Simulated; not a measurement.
# BSiNH₈: molecular dynamics (part 1 of 3)

System: BSiNH₈.
Method: RKS PBE-D4/6-31G*.

It belongs to a series of runs on one base structure; here: dynamics from the highest image of the converged band.

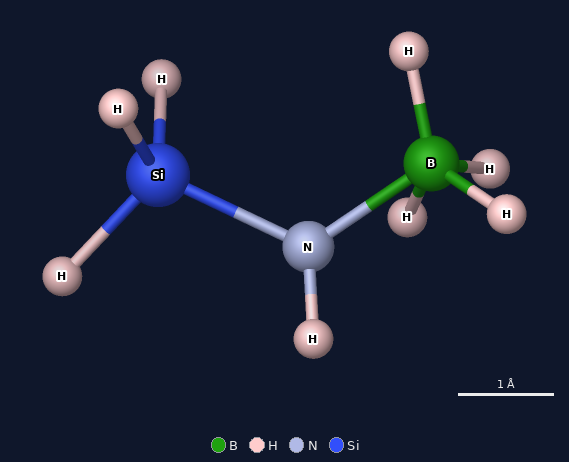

The input geometry (ball-and-stick view, seen on its broad side).

Input:
```yaml
crystal:
  periodic: [false, false, false]
  atoms:
    - { symbol: B, position_ang: [0.107934, -0.198614, 0.297922] }
    - { symbol: H, position_ang: [-0.973486, 0.305552, 0.952664] }
    - { symbol: H, position_ang: [1.018928, 0.420426, 0.793683] }
    - { symbol: H, position_ang: [-0.175294, -0.039512, -0.863188] }
    - { symbol: "N", position_ang: [0.027207, -1.714765, 0.801121] }
    - { symbol: H, position_ang: [-0.403958, -2.358696, 0.136406] }
    - { symbol: Si, position_ang: [1.219001, -2.347817, 1.927098] }
    - { symbol: H, position_ang: [0.882706, -3.782591, 2.213141] }
    - { symbol: H, position_ang: [2.624174, -2.271603, 1.400519] }
    - { symbol: H, position_ang: [1.149985, -1.550453, 3.19396] }
    - { symbol: H, position_ang: [-0.851697, -0.676928, 1.153675] }
basis:
  gaussian: { orbitals: "6-31G*" }
hamiltonian:
  xc: pbe
  dispersion: d4
md:
  timestep: 0.5
  n_steps: 200
  ensemble: nve
  temperature: 100.0
  initial_velocities: maxwell_boltzmann
  seed: 10241
```

Hardware: 1 thread of Arm Neoverse V2, 24 GiB of memory available, shared host.

Command:
```bash
dft run input.yaml --threads 1 --pin off --max-ram 2048MiB --backend cpu --events-out ev --progress --plain --runs-dir out
```

The program's output:
```
Engine: dft, aarch64-unknown-linux-gnu
Functional definition: PBE
  parameter kappa = 0.804
  parameter beta = 0.06672455060314922
  exchange = pbe_x(kappa = kappa, mu = beta*pi^2/3)
  correlation = pbe_c(beta = beta)
895 factors; their error is unknown
mean field evaluation 1: about -10158.1439 eV, gradient 5.6e1 eV
mean field evaluation 2: about -10136.2467 eV, gradient 1.1e2 eV
mean field evaluation 4: about -10164.8009 eV, gradient 5.1e0 eV
mean field evaluation 8: about -10164.8776 eV, gradient 3.2e-2 eV
mean field evaluation 16: about -10164.8141 eV, gradient 1.5e-5 eV
mean field -10164.81408528 eV, -373.5500276756 hartree, gradient 1.5e-5 eV, S^2 0.000000; 0 other end points of the search recorded, 0 dependent functions left out
the calculation of the forces begins
reference -10164.81411951 eV, -373.5500289334 hartree; 17, 17 occupied and 48, 48 virtual orbitals, 895 factors
md step     0: t =     0.00 fs  T =   100.0 K  F+E_penalty+E_count = -10164.99248601 eV  E_kin = 0.116334 eV  conserved = -10164.87615201 eV  (25 SCF iters)
these checks for a lower state are left out or cut short: starts, cluster_reference, orbital_swaps, neighbouring_geometries, increment
895 factors; their error is unknown
mean field -10164.81183779 eV, -373.5499450817 hartree, gradient 1.5e-5 eV, S^2 0.000000; 0 other end points of the search recorded, 0 dependent functions left out
the calculation of the forces begins
reference -10164.81187201 eV, -373.5499463395 hartree; 17, 17 occupied and 48, 48 virtual orbitals, 895 factors
md step     1: t =     0.50 fs  T =    98.1 K  F+E_penalty+E_count = -10164.99025309 eV  E_kin = 0.114121 eV  conserved = -10164.87613234 eV  (29 SCF iters)
[... from here on the SCF iterations and repeated set-up lines of each step are left out, up to the last step ...]
md step     2: t =     1.00 fs  T =    92.7 K  F+E_penalty+E_count = -10164.98391432 eV  E_kin = 0.107850 eV  conserved = -10164.87606415 eV  (28 SCF iters)
md step     3: t =     1.50 fs  T =    84.8 K  F+E_penalty+E_count = -10164.97456675 eV  E_kin = 0.098607 eV  conserved = -10164.87595971 eV  (29 SCF iters)
md step     4: t =     2.00 fs  T =    75.7 K  F+E_penalty+E_count = -10164.96386884 eV  E_kin = 0.088027 eV  conserved = -10164.87584155 eV  (29 SCF iters)
md step     5: t =     2.50 fs  T =    67.0 K  F+E_penalty+E_count = -10164.95368526 eV  E_kin = 0.077948 eV  conserved = -10164.87573745 eV  (29 SCF iters)
md step     6: t =     3.00 fs  T =    60.2 K  F+E_penalty+E_count = -10164.94565432 eV  E_kin = 0.069982 eV  conserved = -10164.87567237 eV  (23 SCF iters)
md step     7: t =     3.50 fs  T =    56.0 K  F+E_penalty+E_count = -10164.94080123 eV  E_kin = 0.065141 eV  conserved = -10164.87566041 eV  (22 SCF iters)
md step     8: t =     4.00 fs  T =    54.7 K  F+E_penalty+E_count = -10164.93931915 eV  E_kin = 0.063619 eV  conserved = -10164.87570042 eV  (23 SCF iters)
md step     9: t =     4.50 fs  T =    55.7 K  F+E_penalty+E_count = -10164.94058555 eV  E_kin = 0.064809 eV  conserved = -10164.87577700 eV  (22 SCF iters)
md step    10: t =     5.00 fs  T =    58.0 K  F+E_penalty+E_count = -10164.94339708 eV  E_kin = 0.067530 eV  conserved = -10164.87586680 eV  (28 SCF iters)
md step    11: t =     5.50 fs  T =    60.5 K  F+E_penalty+E_count = -10164.94633068 eV  E_kin = 0.070384 eV  conserved = -10164.87594649 eV  (28 SCF iters)
md step    12: t =     6.00 fs  T =    62.0 K  F+E_penalty+E_count = -10164.94810947 eV  E_kin = 0.072111 eV  conserved = -10164.87599883 eV  (28 SCF iters)
md step    13: t =     6.50 fs  T =    61.8 K  F+E_penalty+E_count = -10164.94787604 eV  E_kin = 0.071860 eV  conserved = -10164.87601616 eV  (29 SCF iters)
md step    14: t =     7.00 fs  T =    59.6 K  F+E_penalty+E_count = -10164.94532370 eV  E_kin = 0.069324 eV  conserved = -10164.87599930 eV  (29 SCF iters)
md step    15: t =     7.50 fs  T =    55.6 K  F+E_penalty+E_count = -10164.94069204 eV  E_kin = 0.064737 eV  conserved = -10164.87595518 eV  (29 SCF iters)
md step    16: t =     8.00 fs  T =    50.5 K  F+E_penalty+E_count = -10164.93466192 eV  E_kin = 0.058768 eV  conserved = -10164.87589406 eV  (29 SCF iters)
md step    17: t =     8.50 fs  T =    45.0 K  F+E_penalty+E_count = -10164.92819428 eV  E_kin = 0.052367 eV  conserved = -10164.87582711 eV  (29 SCF iters)
md step    18: t =     9.00 fs  T =    40.0 K  F+E_penalty+E_count = -10164.92234981 eV  E_kin = 0.046585 eV  conserved = -10164.87576519 eV  (26 SCF iters)
md step    19: t =     9.50 fs  T =    36.4 K  F+E_penalty+E_count = -10164.91811350 eV  E_kin = 0.042396 eV  conserved = -10164.87571784 eV  (22 SCF iters)
md step    20: t =    10.00 fs  T =    34.9 K  F+E_penalty+E_count = -10164.91623952 eV  E_kin = 0.040547 eV  conserved = -10164.87569262 eV  (22 SCF iters)
md step    21: t =    10.50 fs  T =    35.6 K  F+E_penalty+E_count = -10164.91712849 eV  E_kin = 0.041434 eV  conserved = -10164.87569445 eV  (22 SCF iters)
md step    22: t =    11.00 fs  T =    38.7 K  F+E_penalty+E_count = -10164.92075014 eV  E_kin = 0.045026 eV  conserved = -10164.87572453 eV  (22 SCF iters)
md step    23: t =    11.50 fs  T =    43.7 K  F+E_penalty+E_count = -10164.92662848 eV  E_kin = 0.050849 eV  conserved = -10164.87577944 eV  (22 SCF iters)
md step    24: t =    12.00 fs  T =    49.9 K  F+E_penalty+E_count = -10164.93390345 eV  E_kin = 0.058054 eV  conserved = -10164.87584969 eV  (29 SCF iters)
md step    25: t =    12.50 fs  T =    56.4 K  F+E_penalty+E_count = -10164.94147920 eV  E_kin = 0.065557 eV  conserved = -10164.87592186 eV  (29 SCF iters)
md step    26: t =    13.00 fs  T =    62.1 K  F+E_penalty+E_count = -10164.94824145 eV  E_kin = 0.072262 eV  conserved = -10164.87597968 eV  (29 SCF iters)
md step    27: t =    13.50 fs  T =    66.4 K  F+E_penalty+E_count = -10164.95331141 eV  E_kin = 0.077303 eV  conserved = -10164.87600823 eV  (29 SCF iters)
md step    28: t =    14.00 fs  T =    69.0 K  F+E_penalty+E_count = -10164.95627312 eV  E_kin = 0.080274 eV  conserved = -10164.87599870 eV  (28 SCF iters)
md step    29: t =    14.50 fs  T =    69.9 K  F+E_penalty+E_count = -10164.95730318 eV  E_kin = 0.081351 eV  conserved = -10164.87595241 eV  (27 SCF iters)
md step    30: t =    15.00 fs  T =    69.9 K  F+E_penalty+E_count = -10164.95714450 eV  E_kin = 0.081263 eV  conserved = -10164.87588115 eV  (27 SCF iters)
md step    31: t =    15.50 fs  T =    69.7 K  F+E_penalty+E_count = -10164.95691408 eV  E_kin = 0.081108 eV  conserved = -10164.87580577 eV  (27 SCF iters)
md step    32: t =    16.00 fs  T =    70.5 K  F+E_penalty+E_count = -10164.95778835 eV  E_kin = 0.082041 eV  conserved = -10164.87574720 eV  (28 SCF iters)
md step    33: t =    16.50 fs  T =    73.0 K  F+E_penalty+E_count = -10164.96067862 eV  E_kin = 0.084959 eV  conserved = -10164.87571973 eV  (28 SCF iters)
md step    34: t =    17.00 fs  T =    77.6 K  F+E_penalty+E_count = -10164.96601291 eV  E_kin = 0.090288 eV  conserved = -10164.87572514 eV  (28 SCF iters)
md step    35: t =    17.50 fs  T =    84.2 K  F+E_penalty+E_count = -10164.97370869 eV  E_kin = 0.097956 eV  conserved = -10164.87575250 eV  (28 SCF iters)
md step    36: t =    18.00 fs  T =    92.5 K  F+E_penalty+E_count = -10164.98334118 eV  E_kin = 0.107558 eV  conserved = -10164.87578299 eV  (27 SCF iters)
md step    37: t =    18.50 fs  T =   102.0 K  F+E_penalty+E_count = -10164.99443517 eV  E_kin = 0.118638 eV  conserved = -10164.87579725 eV  (27 SCF iters)
md step    38: t =    19.00 fs  T =   112.6 K  F+E_penalty+E_count = -10165.00676900 eV  E_kin = 0.130987 eV  conserved = -10164.87578189 eV  (26 SCF iters)
md step    39: t =    19.50 fs  T =   124.5 K  F+E_penalty+E_count = -10165.02059040 eV  E_kin = 0.144857 eV  conserved = -10164.87573339 eV  (28 SCF iters)
md step    40: t =    20.00 fs  T =   138.4 K  F+E_penalty+E_count = -10165.03668555 eV  E_kin = 0.161027 eV  conserved = -10164.87565841 eV  (28 SCF iters)
md step    41: t =    20.50 fs  T =   155.3 K  F+E_penalty+E_count = -10165.05629253 eV  E_kin = 0.180720 eV  conserved = -10164.87557229 eV  (28 SCF iters)
md step    42: t =    21.00 fs  T =   176.5 K  F+E_penalty+E_count = -10165.08088235 eV  E_kin = 0.205385 eV  conserved = -10164.87549720 eV  (28 SCF iters, 3 dispersion substeps)
md step    43: t =    21.50 fs  T =   203.2 K  F+E_penalty+E_count = -10165.11184111 eV  E_kin = 0.236382 eV  conserved = -10164.87545868 eV  (27 SCF iters, 3 dispersion substeps)
md step    44: t =    22.00 fs  T =   236.1 K  F+E_penalty+E_count = -10165.15009697 eV  E_kin = 0.274614 eV  conserved = -10164.87548331 eV  (27 SCF iters, 3 dispersion substeps)
md step    45: t =    22.50 fs  T =   275.2 K  F+E_penalty+E_count = -10165.19574722 eV  E_kin = 0.320157 eV  conserved = -10164.87559026 eV  (27 SCF iters, 3 dispersion substeps)
md step    46: t =    23.00 fs  T =   319.8 K  F+E_penalty+E_count = -10165.24780755 eV  E_kin = 0.372031 eV  conserved = -10164.87577605 eV  (26 SCF iters, 3 dispersion substeps)
md step    47: t =    23.50 fs  T =   368.2 K  F+E_penalty+E_count = -10165.30429932 eV  E_kin = 0.428304 eV  conserved = -10164.87599489 eV  (27 SCF iters, 3 dispersion substeps)
md step    48: t =    24.00 fs  T =   418.4 K  F+E_penalty+E_count = -10165.36294297 eV  E_kin = 0.486795 eV  conserved = -10164.87614806 eV  (27 SCF iters, 3 dispersion substeps)
md step    49: t =    24.50 fs  T =   469.7 K  F+E_penalty+E_count = -10165.42252784 eV  E_kin = 0.546404 eV  conserved = -10164.87612366 eV  (26 SCF iters, 3 dispersion substeps)
md step    50: t =    25.00 fs  T =   523.0 K  F+E_penalty+E_count = -10165.48429899 eV  E_kin = 0.608396 eV  conserved = -10164.87590303 eV  (27 SCF iters, 3 dispersion substeps)
md step    51: t =    25.50 fs  T =   581.3 K  F+E_penalty+E_count = -10165.55187228 eV  E_kin = 0.676208 eV  conserved = -10164.87566457 eV  (26 SCF iters, 3 dispersion substeps)
md step    52: t =    26.00 fs  T =   647.2 K  F+E_penalty+E_count = -10165.62862115 eV  E_kin = 0.752902 eV  conserved = -10164.87571937 eV  (26 SCF iters, 3 dispersion substeps)
md step    53: t =    26.50 fs  T =   719.8 K  F+E_penalty+E_count = -10165.71360925 eV  E_kin = 0.837372 eV  conserved = -10164.87623756 eV  (27 SCF iters, 3 dispersion substeps)
md step    54: t =    27.00 fs  T =   793.0 K  F+E_penalty+E_count = -10165.79952676 eV  E_kin = 0.922488 eV  conserved = -10164.87703835 eV  (26 SCF iters, 3 dispersion substeps)
md step    55: t =    27.50 fs  T =   857.6 K  F+E_penalty+E_count = -10165.87536632 eV  E_kin = 0.997639 eV  conserved = -10164.87772766 eV  (27 SCF iters, 3 dispersion substeps)
md step    56: t =    28.00 fs  T =   905.9 K  F+E_penalty+E_count = -10165.93195364 eV  E_kin = 1.053925 eV  conserved = -10164.87802880 eV  (27 SCF iters, 3 dispersion substeps)
md step    57: t =    28.50 fs  T =   935.2 K  F+E_penalty+E_count = -10165.96583745 eV  E_kin = 1.087900 eV  conserved = -10164.87793766 eV  (27 SCF iters, 3 dispersion substeps)
md step    58: t =    29.00 fs  T =   947.0 K  F+E_penalty+E_count = -10165.97933309 eV  E_kin = 1.101703 eV  conserved = -10164.87763055 eV  (25 SCF iters, 3 dispersion substeps)
md step    59: t =    29.50 fs  T =   946.1 K  F+E_penalty+E_count = -10165.97793614 eV  E_kin = 1.100639 eV  conserved = -10164.87729757 eV  (26 SCF iters, 3 dispersion substeps)
md step    60: t =    30.00 fs  T =   937.3 K  F+E_penalty+E_count = -10165.96746156 eV  E_kin = 1.090413 eV  conserved = -10164.87704896 eV  (26 SCF iters, 3 dispersion substeps)
md step    61: t =    30.50 fs  T =   924.4 K  F+E_penalty+E_count = -10165.95231308 eV  E_kin = 1.075401 eV  conserved = -10164.87691176 eV  (26 SCF iters, 3 dispersion substeps)
md step    62: t =    31.00 fs  T =   909.6 K  F+E_penalty+E_count = -10165.93501067 eV  E_kin = 1.058147 eV  conserved = -10164.87686321 eV  (27 SCF iters, 3 dispersion substeps)
md step    63: t =    31.50 fs  T =   893.7 K  F+E_penalty+E_count = -10165.91649063 eV  E_kin = 1.039620 eV  conserved = -10164.87687047 eV  (28 SCF iters, 3 dispersion substeps)
md step    64: t =    32.00 fs  T =   876.5 K  F+E_penalty+E_count = -10165.89660469 eV  E_kin = 1.019693 eV  conserved = -10164.87691203 eV  (29 SCF iters, 3 dispersion substeps)
md step    65: t =    32.50 fs  T =   857.4 K  F+E_penalty+E_count = -10165.87447491 eV  E_kin = 0.997491 eV  conserved = -10164.87698352 eV  (28 SCF iters, 3 dispersion substeps)
md step    66: t =    33.00 fs  T =   835.1 K  F+E_penalty+E_count = -10165.84860862 eV  E_kin = 0.971518 eV  conserved = -10164.87709035 eV  (28 SCF iters, 3 dispersion substeps)
md step    67: t =    33.50 fs  T =   807.7 K  F+E_penalty+E_count = -10165.81688103 eV  E_kin = 0.939651 eV  conserved = -10164.87723040 eV  (28 SCF iters, 3 dispersion substeps)
md step    68: t =    34.00 fs  T =   773.0 K  F+E_penalty+E_count = -10165.77664977 eV  E_kin = 0.899278 eV  conserved = -10164.87737146 eV  (28 SCF iters, 3 dispersion substeps)
md step    69: t =    34.50 fs  T =   728.8 K  F+E_penalty+E_count = -10165.72532961 eV  E_kin = 0.847893 eV  conserved = -10164.87743660 eV  (27 SCF iters, 3 dispersion substeps)
md step    70: t =    35.00 fs  T =   674.2 K  F+E_penalty+E_count = -10165.66165468 eV  E_kin = 0.784349 eV  conserved = -10164.87730554 eV  (28 SCF iters, 3 dispersion substeps)
md step    71: t =    35.50 fs  T =   610.9 K  F+E_penalty+E_count = -10165.58753431 eV  E_kin = 0.710668 eV  conserved = -10164.87686621 eV  (28 SCF iters, 3 dispersion substeps)
md step    72: t =    36.00 fs  T =   544.6 K  F+E_penalty+E_count = -10165.50968173 eV  E_kin = 0.633562 eV  conserved = -10164.87611986 eV  (28 SCF iters, 3 dispersion substeps)
md step    73: t =    36.50 fs  T =   484.9 K  F+E_penalty+E_count = -10165.43943747 eV  E_kin = 0.564156 eV  conserved = -10164.87528102 eV  (27 SCF iters, 3 dispersion substeps)
md step    74: t =    37.00 fs  T =   442.4 K  F+E_penalty+E_count = -10165.38942639 eV  E_kin = 0.514695 eV  conserved = -10164.87473173 eV  (28 SCF iters, 3 dispersion substeps)
md step    75: t =    37.50 fs  T =   423.8 K  F+E_penalty+E_count = -10165.36784719 eV  E_kin = 0.493071 eV  conserved = -10164.87477591 eV  (28 SCF iters, 3 dispersion substeps)
md step    76: t =    38.00 fs  T =   428.6 K  F+E_penalty+E_count = -10165.37397674 eV  E_kin = 0.498589 eV  conserved = -10164.87538797 eV  (27 SCF iters, 3 dispersion substeps)
md step    77: t =    38.50 fs  T =   448.9 K  F+E_penalty+E_count = -10165.39847166 eV  E_kin = 0.522242 eV  conserved = -10164.87622962 eV  (26 SCF iters, 3 dispersion substeps)
md step    78: t =    39.00 fs  T =   474.0 K  F+E_penalty+E_count = -10165.42830389 eV  E_kin = 0.551393 eV  conserved = -10164.87691100 eV  (28 SCF iters, 3 dispersion substeps)
md step    79: t =    39.50 fs  T =   494.6 K  F+E_penalty+E_count = -10165.45264893 eV  E_kin = 0.575430 eV  conserved = -10164.87721898 eV  (28 SCF iters, 3 dispersion substeps)
md step    80: t =    40.00 fs  T =   506.4 K  F+E_penalty+E_count = -10165.46631941 eV  E_kin = 0.589168 eV  conserved = -10164.87715130 eV  (27 SCF iters, 3 dispersion substeps)
md step    81: t =    40.50 fs  T =   509.9 K  F+E_penalty+E_count = -10165.47002849 eV  E_kin = 0.593201 eV  conserved = -10164.87682706 eV  (27 SCF iters, 3 dispersion substeps)
md step    82: t =    41.00 fs  T =   509.1 K  F+E_penalty+E_count = -10165.46866734 eV  E_kin = 0.592271 eV  conserved = -10164.87639666 eV  (27 SCF iters, 3 dispersion substeps)
md step    83: t =    41.50 fs  T =   509.7 K  F+E_penalty+E_count = -10165.46895843 eV  E_kin = 0.592963 eV  conserved = -10164.87599547 eV  (27 SCF iters, 3 dispersion substeps)
md step    84: t =    42.00 fs  T =   517.1 K  F+E_penalty+E_count = -10165.47726911 eV  E_kin = 0.601542 eV  conserved = -10164.87572706 eV  (28 SCF iters, 3 dispersion substeps)
md step    85: t =    42.50 fs  T =   534.9 K  F+E_penalty+E_count = -10165.49790733 eV  E_kin = 0.622251 eV  conserved = -10164.87565666 eV  (27 SCF iters, 3 dispersion substeps)
md step    86: t =    43.00 fs  T =   564.1 K  F+E_penalty+E_count = -10165.53203255 eV  E_kin = 0.656226 eV  conserved = -10164.87580703 eV  (28 SCF iters, 3 dispersion substeps)
md step    87: t =    43.50 fs  T =   602.7 K  F+E_penalty+E_count = -10165.57725645 eV  E_kin = 0.701100 eV  conserved = -10164.87615683 eV  (28 SCF iters, 3 dispersion substeps)
md step    88: t =    44.00 fs  T =   645.8 K  F+E_penalty+E_count = -10165.62795669 eV  E_kin = 0.751314 eV  conserved = -10164.87664248 eV  (26 SCF iters, 3 dispersion substeps)
md step    89: t =    44.50 fs  T =   686.9 K  F+E_penalty+E_count = -10165.67627038 eV  E_kin = 0.799108 eV  conserved = -10164.87716231 eV  (28 SCF iters, 3 dispersion substeps)
md step    90: t =    45.00 fs  T =   718.7 K  F+E_penalty+E_count = -10165.71369160 eV  E_kin = 0.836107 eV  conserved = -10164.87758462 eV  (28 SCF iters, 3 dispersion substeps)
md step    91: t =    45.50 fs  T =   735.3 K  F+E_penalty+E_count = -10165.73312224 eV  E_kin = 0.855351 eV  conserved = -10164.87777103 eV  (28 SCF iters, 3 dispersion substeps)
```

Run time: the PBE-D4/6-31G* dynamics run behind this (11 atoms in its input) took 5.4 min of wall time on one thread of Arm Neoverse V2. The machine was shared with other jobs. The program was a development build.
